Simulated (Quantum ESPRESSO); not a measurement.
**Strain and the band edges of LaSb (invented, zincblende type)**

What does a small strain do to the gap and valleys of LaSb (invented, zincblende type)? The cell was relaxed beforehand at this level; its volume lies 26.3 % under that of the starting entry.

Main program and level: Quantum ESPRESSO 7.5; DFT PBE, scalar-relativistic, plane waves, GBRV ultrasoft pseudopotentials.

### 1. The starting structure

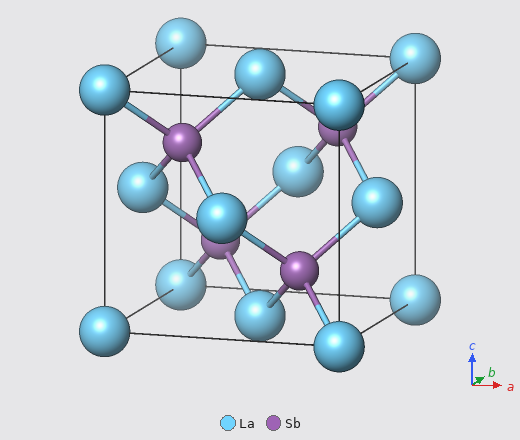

Start, viewed slightly off an axis; lanthanum blue, antimony purple. This picture shows the conventional cell, with its axes. Bonds to atoms that aren't drawn are left out. Some periodic images of atoms are drawn too.

### 2. Ground state

The self-consistent density of the unstrained cell, on which its band runs build.

Contents of scf.in:

```
 &control
    calculation='scf',
    prefix='x',
    outdir='./tmp',
    pseudo_dir='./pseudo',
    tprnfor=.true.,
    tstress=.true.,
 /
 &system
    ibrav=0,
    nat=2,
    ntyp=2,
    ecutwfc=40.0,
    ecutrho=240.0,
    occupations='fixed',
    nbnd=15,
 /
 &electrons
    conv_thr=1.0d-12,
    mixing_beta=0.7,
    electron_maxstep=100,
 /
ATOMIC_SPECIES
 La    138.9055  La.upf
 Sb    121.7600  Sb.upf
CELL_PARAMETERS angstrom
     0.000000000    3.639672518    3.639672518
     3.639672518    0.000000000    3.639672518
     3.639672518    3.639672518    0.000000000
ATOMIC_POSITIONS crystal
 La     0.000000000   0.000000000   0.000000000
 Sb     0.250000000   0.250000000   0.250000000
K_POINTS automatic
 6 6 6 0 0 0
```

On the command line:

```console
$ OMP_NUM_THREADS=1 mpirun -n 4 pw.x -nk 4 -in scf.in > scf.out
```

Output:

```text
Program PWSCF v.7.5

     This program is part of the open-source Quantum ESPRESSO suite
     for quantum simulation of materials; please cite
         "P. Giannozzi et al., J. Phys.:Condens. Matter 21 395502 (2009);
         "P. Giannozzi et al., J. Phys.:Condens. Matter 29 465901 (2017);
         "P. Giannozzi et al., J. Chem. Phys. 152 154105 (2020);
     in publications or presentations arising from this work. More details at

     Message from routine setup:
[...]
Computing stress (Cartesian axis) and pressure

     negative rho (up, down):  5.119E-02 0.000E+00
          total   stress  (Ry/bohr**3)                   (kbar)     P=        0.31
   0.00000211  -0.00000000  -0.00000000            0.31       -0.00       -0.00
  -0.00000000   0.00000211  -0.00000000           -0.00        0.31       -0.00
  -0.00000000  -0.00000000   0.00000211           -0.00       -0.00        0.31

     Writing all to output data dir ./tmp/x.save/ :
     XML data file, charge density, pseudopotentials, collected wavefunctions

   JOB DONE.
[key lines of the parts left out:]
!    total energy              =    -287.62839228 Ry
convergence has been achieved in  12 iterations
```

It took 10 s on 4 MPI ranks of AMD EPYC 7R13 (Zen 3), shared host; peak memory 0.19 GiB; 41 s of CPU time.

Numbers from this step:

```
free energy                  : -3913.3836 eV
energy per atom              : -1956.6918 eV
volume per atom              : 48.22 Å³
pressure                     : 0.031 GPa
gap on the ground-state mesh : 1.330 eV
```

At this level the gap is 1.33 eV on the k-mesh of the self-consistent run, which can miss the band edges.

### 3. Effective masses

Central differences along 13 directions give the curvature at each extremum. Two step lengths are used, which the caption names.

Contents of bands.in:

```
 &control
  verbosity = 'high'
    calculation='bands',
    prefix='x',
    outdir='./tmp',
    pseudo_dir='./pseudo',
 /
 &system
  nbnd = 21
    ibrav=0,
    nat=2,
    ntyp=2,
    ecutwfc=40.0,
    ecutrho=240.0,
    occupations='fixed',
 /
 &electrons
  diago_full_acc = .true.
  diago_thr_init = 1.0d-9
    conv_thr=1.0d-12,
    mixing_beta=0.7,
    electron_maxstep=100,
 /
ATOMIC_SPECIES
 La    138.9055  La.upf
 Sb    121.7600  Sb.upf
CELL_PARAMETERS angstrom
     0.000000000    3.639672518    3.639672518
     3.639672518    0.000000000    3.639672518
     3.639672518    3.639672518    0.000000000
ATOMIC_POSITIONS crystal
 La     0.000000000   0.000000000   0.000000000
 Sb     0.250000000   0.250000000   0.250000000
K_POINTS crystal
 212
   0.250000000 -0.500000000 -0.250000000 1
   0.250000000 -0.476829125 -0.226829125 1
   0.273170875 -0.500000000 -0.226829125 1
   0.273170875 -0.476829125 -0.250000000 1
   0.266384283 -0.483615717 -0.217231434 1
   0.233615717 -0.483615717 -0.250000000 1
   0.266384283 -0.467231434 -0.233615717 1
   0.233615717 -0.500000000 -0.233615717 1
      [... 204 more points cut here ...]
```

On the command line:

```console
$ OMP_NUM_THREADS=1 mpirun -n 4 pw.x -nk 4 -in bands.in > bands.out
```

Output:

```text
[banner, memory and clock lines left out]
Program PWSCF v.7.5

     Atomic positions and unit cell read from directory:
     ./tmp/x.save/

     Message from routine setup:
     using ibrav=0 with symmetry is DISCOURAGED, use correct ibrav instead

     G-vector sticks info

     bravais-lattice index     =            0
     lattice parameter (alat)  =       9.7269  a.u.
     unit-cell volume          =     650.7490 (a.u.)^3
     number of atoms/cell      =            2
     number of atomic types    =            2
     number of electrons       =        26.00
[...]
7.8445   7.8905   7.9405   8.0083   8.0354

          k =-0.7071 0.3863-0.0000 (  2768 PWs)   bands (ev):

[...]
7.8448   7.8899   7.9411   8.0090   8.0330

          k =-0.7071 0.3536 0.0328 (  2767 PWs)   bands (ev):

[...]
7.8445   7.8905   7.9405   8.0083   8.0354

     [... levels at further points cut ...]
          k =-0.6693 0.3157-0.0378 (  2776 PWs)   bands (ev):

   -27.0853 -21.4190 -21.4187 -21.4132 -21.4036 -21.4033 -10.8109 -10.7494
   -10.7342  -1.6866   4.4337   4.7022   5.5157   6.8718   7.7001   7.7948
     7.8449   7.8902   7.9405   8.0067   8.0347

     XML data file, pseudopotentials, collected wavefunctions
```

Elapsed: 28 s, on 4 MPI ranks; peak memory 0.15 GiB; 1.9 min of CPU time.

Numbers from this step:

```yaml
gap: 1.308 eV
least_direct_gap_at_the_extrema: 1.308 eV
```

Principal masses from central differences at 0.008 and 0.03 1/Å; none where several bands meet, where no mass tensor could be fitted or where the gap at the point is too small for a parabola; 0.04 and 0.08 1/Å away from Γ, extrapolated to zero step, since the plane-wave count jumps with k; further search points (duplicates, points on the flank of a listed extremum, points without a mass tensor) are left out. Band extrema:

| band | point | k1 | k2 | k3 | valleys in the zone | degeneracy | E - E_VBM (eV) | direct gap there (eV) | m1 (m_e) | m2 (m_e) | m3 (m_e) | DOS mass of one valley (m_e) | conductivity mass (m_e) | non-parabolicity (1/eV) |
| --- | --- | --- | --- | --- | --- | --- | --- | --- | --- | --- | --- | --- | --- | --- |
| conduction | W | 0.25 | -0.5 | -0.25 | 6 | 1 | 1.308 | 1.308 | 0.765 | 0.765 | 4.37 | 1.37 | 1.06 | - |
| conduction | Γ-X 0.82 | 0 | 0.4093 | 0.4093 | 6 | 1 | 1.358 | 1.484 | 1.18 | 1.18 | 1.49 | 1.27 | 1.27 | - |
| valence | W | 0.25 | -0.5 | -0.25 | 6 | 1 | 0 | 1.308 | 0.653 | 0.653 | 14 | 1.82 | 0.957 | - |

The refined gap is 1.308 eV, 22 meV under the value on the ground-state mesh, which misses an extremum. Spin–orbit coupling is left out, and with these heavy atoms it can move the edges and change the masses.

### 4. Ground state of the strained cell: uniform, +1 %

Uniform scaling of the cell gives the volume potentials and the stiffness against it.

The cell differs from the one that the last finished run ended in (a 5.147 → 5.199 Å, b 5.147 → 5.199 Å, c 5.147 → 5.199 Å).

Edit scf.in of step 2 so:

```diff
@@ -18,3 +18,3 @@
  &electrons
-    conv_thr=1.0d-12,
+    conv_thr=1.0d-10,
     mixing_beta=0.7,
@@ -26,5 +26,5 @@
 CELL_PARAMETERS angstrom
-     0.000000000    3.639672518    3.639672518
-     3.639672518    0.000000000    3.639672518
-     3.639672518    3.639672518    0.000000000
+     0.000000000    3.676069243    3.676069243
+     3.676069243    0.000000000    3.676069243
+     3.676069243    3.676069243    0.000000000
 ATOMIC_POSITIONS crystal
```

On the command line:

```console
$ OMP_NUM_THREADS=1 mpirun -n 4 pw.x -nk 4 -in scf.in > scf.out
```

Output:

```text
[banner, memory and clock lines left out]
Program PWSCF v.7.5

     Message from routine setup:
     using ibrav=0 with symmetry is DISCOURAGED, use correct ibrav instead

     G-vector sticks info

     bravais-lattice index     =            0
     lattice parameter (alat)  =       9.8242  a.u.
     unit-cell volume          =     670.4674 (a.u.)^3
     number of atoms/cell      =            2
     number of atomic types    =            2
     number of electrons       =        26.00
[...]
Total force =     0.000000     Total SCF correction =     0.000000

     Computing stress (Cartesian axis) and pressure

     negative rho (up, down):  5.167E-02 0.000E+00
          total   stress  (Ry/bohr**3)                   (kbar)     P=       -8.89
  -0.00006045   0.00000000   0.00000000           -8.89        0.00        0.00
  -0.00000000  -0.00006045  -0.00000000           -0.00       -8.89       -0.00
  -0.00000000  -0.00000000  -0.00006045           -0.00       -0.00       -8.89

     XML data file, charge density, pseudopotentials, collected wavefunctions
[key lines of the parts left out:]
!    total energy              =    -287.62782396 Ry
convergence has been achieved in  11 iterations
```

Elapsed: 10 s, on 4 MPI ranks; peak memory 0.26 GiB; 39 s of CPU time.

The run ends at a pressure of -0.89 GPa.

### 5. Strained cell: uniform, +1 %

The levels at the band extrema in this cell.

Contents of bands.in:

```
 &control
  verbosity = 'high'
    calculation='bands',
    prefix='x',
    outdir='./tmp',
    pseudo_dir='./pseudo',
 /
 &system
  nbnd = 19
    ibrav=0,
    nat=2,
    ntyp=2,
    ecutwfc=40.0,
    ecutrho=240.0,
    occupations='fixed',
 /
 &electrons
  diago_full_acc = .true.
  diago_thr_init = 1.0d-9
    conv_thr=1.0d-10,
    mixing_beta=0.7,
    electron_maxstep=100,
 /
ATOMIC_SPECIES
 La    138.9055  La.upf
 Sb    121.7600  Sb.upf
CELL_PARAMETERS angstrom
     0.000000000    3.676069243    3.676069243
     3.676069243    0.000000000    3.676069243
     3.676069243    3.676069243    0.000000000
ATOMIC_POSITIONS crystal
 La     0.000000000   0.000000000   0.000000000
 Sb     0.250000000   0.250000000   0.250000000
K_POINTS crystal
 15
  -0.250000000  0.500000000  0.250000000 1
   0.500000000 -0.250000000  0.250000000 1
  -0.250000000  0.250000000  0.500000000 1
  -0.133500765 -0.469944266  0.336443501 1
  -0.469944266 -0.133500765  0.336443501 1
  -0.133500765  0.336443501 -0.469944266 1
  -0.469944266  0.336443501 -0.133500765 1
   0.336443501 -0.133500765 -0.469944266 1
   0.336443501 -0.469944266 -0.133500765 1
   0.000000000  0.409285095  0.409285095 1
   0.409285095  0.000000000  0.409285095 1
   0.409285095  0.409285095  0.000000000 1
  -0.250000000  0.500000000  0.250000000 1
   0.500000000 -0.250000000  0.250000000 1
  -0.250000000  0.250000000  0.500000000 1
```

On the command line:

```console
$ OMP_NUM_THREADS=1 mpirun -n 4 pw.x -nk 4 -in bands.in > bands.out
```

Output:

```text
[banner, memory and clock lines left out]
Program PWSCF v.7.5

     Atomic positions and unit cell read from directory:
     ./tmp/x.save/

     Message from routine setup:
     using ibrav=0 with symmetry is DISCOURAGED, use correct ibrav instead

     G-vector sticks info

     bravais-lattice index     =            0
     lattice parameter (alat)  =       9.8242  a.u.
     unit-cell volume          =     670.4674 (a.u.)^3
     number of atoms/cell      =            2
     number of atomic types    =            2
     number of electrons       =        26.00
[...]
7.4872   7.5278   7.5745

          k = 0.7071 0.0000-0.3536 (  2872 PWs)   bands (ev):

[...]
7.4872   7.5278   7.5745

          k =-0.0000 0.4758-0.6646 (  2864 PWs)   bands (ev):

[...]
7.4913   7.5227   7.5787

     [... levels at further points cut ...]
          k = 0.7071 0.0000-0.3536 (  2872 PWs)   bands (ev):

   -27.4403 -21.6803 -21.6800 -21.6755 -21.6664 -21.6662 -11.1387 -11.0863
   -11.0741  -1.9394   4.3057   4.3460   5.2588   6.5959   7.3687   7.4408
     7.4872   7.5278   7.5745

     XML data file, pseudopotentials, collected wavefunctions
```

Run time: 4.3 s. Hardware: 4 MPI ranks; peak memory 0.26 GiB.

From the highest filled level of the list; bands 1 to 13 are filled. Levels at the listed points:

| k1 | k2 | k3 | band 11 (eV) | band 12 (eV) | band 13 (eV) | band 14 (eV) | band 15 (eV) | band 16 (eV) |
| --- | --- | --- | --- | --- | --- | --- | --- | --- |
| -0.25 | 0.5 | 0.25 | -0.9531 | -0.9129 | 0 | 1.337 | 2.11 | 2.182 |
| 0.5 | -0.25 | 0.25 | -0.9531 | -0.9129 | 0 | 1.337 | 2.11 | 2.182 |
| -0.25 | 0.25 | 0.5 | -0.9531 | -0.9129 | 0 | 1.337 | 2.11 | 2.182 |
| -0.1335 | -0.4699 | 0.3364 | -1.294 | -0.5054 | -0.0209 | 1.356 | 2.116 | 2.183 |
| -0.4699 | -0.1335 | 0.3364 | -1.294 | -0.5054 | -0.0209 | 1.356 | 2.116 | 2.183 |
| -0.1335 | 0.3364 | -0.4699 | -1.294 | -0.5054 | -0.0209 | 1.356 | 2.116 | 2.183 |
| -0.4699 | 0.3364 | -0.1335 | -1.294 | -0.5054 | -0.0209 | 1.356 | 2.116 | 2.183 |
| 0.3364 | -0.1335 | -0.4699 | -1.294 | -0.5054 | -0.0209 | 1.356 | 2.116 | 2.183 |
| 0.3364 | -0.4699 | -0.1335 | -1.294 | -0.5054 | -0.0209 | 1.356 | 2.116 | 2.183 |
| 0 | 0.4093 | 0.4093 | -1.587 | -0.1166 | -0.1166 | 1.384 | 2.148 | 2.2 |
| 0.4093 | 0 | 0.4093 | -1.587 | -0.1166 | -0.1166 | 1.384 | 2.148 | 2.2 |
| 0.4093 | 0.4093 | 0 | -1.587 | -0.1166 | -0.1166 | 1.384 | 2.148 | 2.2 |
| -0.25 | 0.5 | 0.25 | -0.9531 | -0.9129 | 0 | 1.337 | 2.11 | 2.182 |
| 0.5 | -0.25 | 0.25 | -0.9531 | -0.9129 | 0 | 1.337 | 2.11 | 2.182 |
| -0.25 | 0.25 | 0.5 | -0.9531 | -0.9129 | 0 | 1.337 | 2.11 | 2.182 |

### 6. Ground state of the strained cell: uniform, -1 %

The opposite sign, so that central differences cancel the even orders.

The cell differs from the one that the last finished run ended in (a 5.199 → 5.096 Å, b 5.199 → 5.096 Å, c 5.199 → 5.096 Å).

Edit scf.in of step 4 so:

```diff
@@ -26,5 +26,5 @@
 CELL_PARAMETERS angstrom
-     0.000000000    3.676069243    3.676069243
-     3.676069243    0.000000000    3.676069243
-     3.676069243    3.676069243    0.000000000
+     0.000000000    3.603275793    3.603275793
+     3.603275793    0.000000000    3.603275793
+     3.603275793    3.603275793    0.000000000
 ATOMIC_POSITIONS crystal
```

On the command line:

```console
$ OMP_NUM_THREADS=1 mpirun -n 4 pw.x -nk 4 -in scf.in > scf.out
```

Output:

```text
[banner, memory and clock lines left out]
Program PWSCF v.7.5

     Message from routine setup:
     using ibrav=0 with symmetry is DISCOURAGED, use correct ibrav instead

     G-vector sticks info

     bravais-lattice index     =            0
     lattice parameter (alat)  =       9.6297  a.u.
     unit-cell volume          =     631.4211 (a.u.)^3
     number of atoms/cell      =            2
     number of atomic types    =            2
     number of electrons       =        26.00
[...]
Total force =     0.000000     Total SCF correction =     0.000000

     Computing stress (Cartesian axis) and pressure

     negative rho (up, down):  5.098E-02 0.000E+00
          total   stress  (Ry/bohr**3)                   (kbar)     P=       10.79
   0.00007338  -0.00000000  -0.00000000           10.79       -0.00       -0.00
   0.00000000   0.00007338   0.00000000            0.00       10.79        0.00
   0.00000000   0.00000000   0.00007338            0.00        0.00       10.79

     XML data file, charge density, pseudopotentials, collected wavefunctions
[key lines of the parts left out:]
!    total energy              =    -287.62765617 Ry
convergence has been achieved in  11 iterations
```

Elapsed: 9.6 s, on 4 MPI ranks; peak memory 0.26 GiB.

The run ends at a pressure of 1.08 GPa.

### 7. Strained cell: uniform, -1 %

Edit bands.in of step 5 so:

```diff
@@ -27,5 +27,5 @@
 CELL_PARAMETERS angstrom
-     0.000000000    3.676069243    3.676069243
-     3.676069243    0.000000000    3.676069243
-     3.676069243    3.676069243    0.000000000
+     0.000000000    3.603275793    3.603275793
+     3.603275793    0.000000000    3.603275793
+     3.603275793    3.603275793    0.000000000
 ATOMIC_POSITIONS crystal
```

On the command line:

```console
$ OMP_NUM_THREADS=1 mpirun -n 4 pw.x -nk 4 -in bands.in > bands.out
```

Output:

```text
[banner, memory and clock lines left out]
Program PWSCF v.7.5

     Atomic positions and unit cell read from directory:
     ./tmp/x.save/

     Message from routine setup:
     using ibrav=0 with symmetry is DISCOURAGED, use correct ibrav instead

     G-vector sticks info

     bravais-lattice index     =            0
     lattice parameter (alat)  =       9.6297  a.u.
     unit-cell volume          =     631.4211 (a.u.)^3
     number of atoms/cell      =            2
     number of atomic types    =            2
     number of electrons       =        26.00
[...]
8.2137   8.2656   8.3197

          k = 0.7071 0.0000-0.3536 (  2720 PWs)   bands (ev):

[...]
8.2137   8.2656   8.3197

          k =-0.0000 0.4758-0.6646 (  2694 PWs)   bands (ev):

[...]
8.2179   8.2586   8.3241

     [... levels at further points cut ...]
          k = 0.7071 0.0000-0.3536 (  2720 PWs)   bands (ev):

   -26.7194 -21.1497 -21.1494 -21.1427 -21.1327 -21.1324 -10.4749 -10.4034
   -10.3876  -1.4134   4.7678   4.8561   5.8357   7.1115   8.0355   8.1568
     8.2137   8.2656   8.3197

     XML data file, pseudopotentials, collected wavefunctions
```

Run time: 4.4 s. Hardware: 4 MPI ranks; peak memory 0.26 GiB.

From the highest filled level of the list; bands 1 to 13 are filled. Levels at the listed points:

| k1 | k2 | k3 | band 11 (eV) | band 12 (eV) | band 13 (eV) | band 14 (eV) | band 15 (eV) | band 16 (eV) |
| --- | --- | --- | --- | --- | --- | --- | --- | --- |
| -0.25 | 0.5 | 0.25 | -1.068 | -0.9797 | 0 | 1.276 | 2.2 | 2.321 |
| 0.5 | -0.25 | 0.25 | -1.068 | -0.9797 | 0 | 1.276 | 2.2 | 2.321 |
| -0.25 | 0.25 | 0.5 | -1.068 | -0.9797 | 0 | 1.276 | 2.2 | 2.321 |
| -0.1335 | -0.4699 | 0.3364 | -1.419 | -0.5551 | -0.0242 | 1.297 | 2.215 | 2.321 |
| -0.4699 | -0.1335 | 0.3364 | -1.419 | -0.5551 | -0.0242 | 1.297 | 2.215 | 2.321 |
| -0.1335 | 0.3364 | -0.4699 | -1.419 | -0.5551 | -0.0242 | 1.297 | 2.215 | 2.321 |
| -0.4699 | 0.3364 | -0.1335 | -1.419 | -0.5551 | -0.0242 | 1.297 | 2.215 | 2.321 |
| 0.3364 | -0.1335 | -0.4699 | -1.419 | -0.5551 | -0.0242 | 1.297 | 2.215 | 2.321 |
| 0.3364 | -0.4699 | -0.1335 | -1.419 | -0.5551 | -0.0242 | 1.297 | 2.215 | 2.321 |
| 0 | 0.4093 | 0.4093 | -1.736 | -0.1353 | -0.1353 | 1.329 | 2.275 | 2.346 |
| 0.4093 | 0 | 0.4093 | -1.736 | -0.1353 | -0.1353 | 1.329 | 2.275 | 2.346 |
| 0.4093 | 0.4093 | 0 | -1.736 | -0.1353 | -0.1353 | 1.329 | 2.275 | 2.346 |
| -0.25 | 0.5 | 0.25 | -1.068 | -0.9797 | 0 | 1.276 | 2.2 | 2.321 |
| 0.5 | -0.25 | 0.25 | -1.068 | -0.9797 | 0 | 1.276 | 2.2 | 2.321 |
| -0.25 | 0.25 | 0.5 | -1.068 | -0.9797 | 0 | 1.276 | 2.2 | 2.321 |

### 8. Ground state of the strained cell: along z, +1 %

A stretch along z lowers the symmetry: it can split degenerate edges and shift valleys on the z axis against those on x and y.

The cell differs from the one that the last finished run ended in (a 5.096 → 5.173 Å, b 5.096 → 5.173 Å, c 5.096 → 5.147 Å, γ 60.0 → 59.7°).

Edit scf.in of step 6 so:

```diff
@@ -26,5 +26,5 @@
 CELL_PARAMETERS angstrom
-     0.000000000    3.603275793    3.603275793
-     3.603275793    0.000000000    3.603275793
-     3.603275793    3.603275793    0.000000000
+     0.000000000    3.639672518    3.676069243
+     3.639672518    0.000000000    3.676069243
+     3.639672518    3.639672518    0.000000000
 ATOMIC_POSITIONS crystal
```

On the command line:

```console
$ OMP_NUM_THREADS=1 mpirun -n 4 pw.x -nk 4 -in scf.in > scf.out
```

Output:

```text
[banner, memory and clock lines left out]
Program PWSCF v.7.5

     Message from routine setup:
     using ibrav=0 with symmetry is DISCOURAGED, use correct ibrav instead

     G-vector sticks info

     bravais-lattice index     =            0
     lattice parameter (alat)  =       9.7757  a.u.
     unit-cell volume          =     657.2565 (a.u.)^3
     number of atoms/cell      =            2
     number of atomic types    =            2
     number of electrons       =        26.00
[...]
Total force =     0.000000     Total SCF correction =     0.000000

     Computing stress (Cartesian axis) and pressure

     negative rho (up, down):  5.141E-02 0.000E+00
          total   stress  (Ry/bohr**3)                   (kbar)     P=       -2.89
  -0.00001915  -0.00000000   0.00000000           -2.82       -0.00        0.00
   0.00000000  -0.00001915  -0.00000000            0.00       -2.82       -0.00
  -0.00000000  -0.00000000  -0.00002073           -0.00       -0.00       -3.05

     XML data file, charge density, pseudopotentials, collected wavefunctions
[key lines of the parts left out:]
!    total energy              =    -287.62833827 Ry
convergence has been achieved in  11 iterations
```

Wall time 12 s (4 MPI ranks); peak memory 0.26 GiB; 48 s of CPU time.

The run ends at a pressure of -0.29 GPa.

(Part 1 of 3 ends here.)

[Launcher and loader lines and one remark on files are left out of these logs.]

[Logs are printed without paths, hosts, clocks, repeated set-up lines and the standing remarks that a program may print on its own settings, such as how far it seeks lower states.]

[Hosts, paths, dates, database ids (printed as entryN), source tags and the programs' standing remarks are cut or masked in the printed files.]
